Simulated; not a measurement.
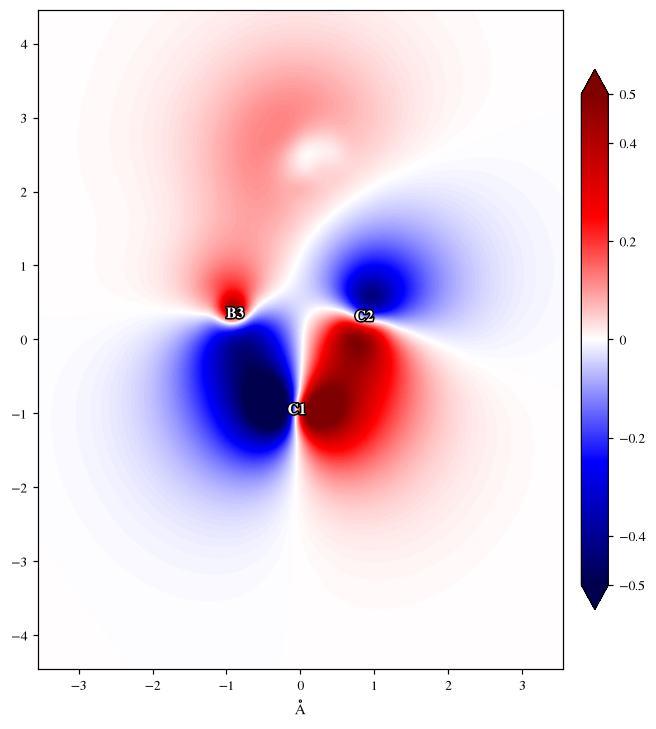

C₂H₅BFGa. The HOMO−1 on the plane of atoms C1, B3 and C2 (values in Å⁻³ᐟ²; the overall sign is arbitrary).

Geometry: B3LYP-D3(BJ)/def2-SVP.

Theory: isolated molecule in a Gaussian basis; Kohn-Sham density functional theory, functional PBE0.

Input file:

```
crystal:
  periodic: [false, false, false]
  atoms:
    - symbol: C
      position_ang: [0.772170, -0.341382, 2.892256]
    - symbol: C
      position_ang: [0.674878, 0.493379, 1.586248]
    - symbol: B
      position_ang: [-0.529813, 0.480022, 2.839751]
    - symbol: F
      position_ang: [-1.747467, -0.074455, 2.447610]
    - symbol: Ga
      position_ang: [-0.815485, 2.199942, 1.229849]
    - symbol: H
      position_ang: [-0.651730, 1.570936, 3.413748]
    - symbol: H
      position_ang: [1.596345, -0.044970, 3.546845]
    - symbol: H
      position_ang: [0.700786, -1.424788, 2.749056]
    - symbol: H
      position_ang: [1.499668, 1.213105, 1.458453]
    - symbol: H
      position_ang: [0.516374, -0.105616, 0.678423]
basis:
  gaussian:
    orbitals: def2-TZVPD
hamiltonian:
  xc: pbe0
output:
  forces: true
  orbitals: {seedname: orbitals}
```

Launched as:

```sh
dft run input.yaml --threads 2 --pin off --max-ram 4350MiB --events-out events.jsonl --progress --plain --runs-dir runs
```

What is the character of this orbital?

Its weight (Hirshfeld) is mainly on C1 (about 35 %), C2 (about 15 %), B3 (about 15 %), Ga5 (about 10 %) and F4 (about 10 %). Its energy is −8.09 eV.

Time and hardware: the run behind this (10 atoms in its input) took 9 s of wall time on 2 threads of Arm Neoverse V2. The host was shared with other jobs. The program was a development build.
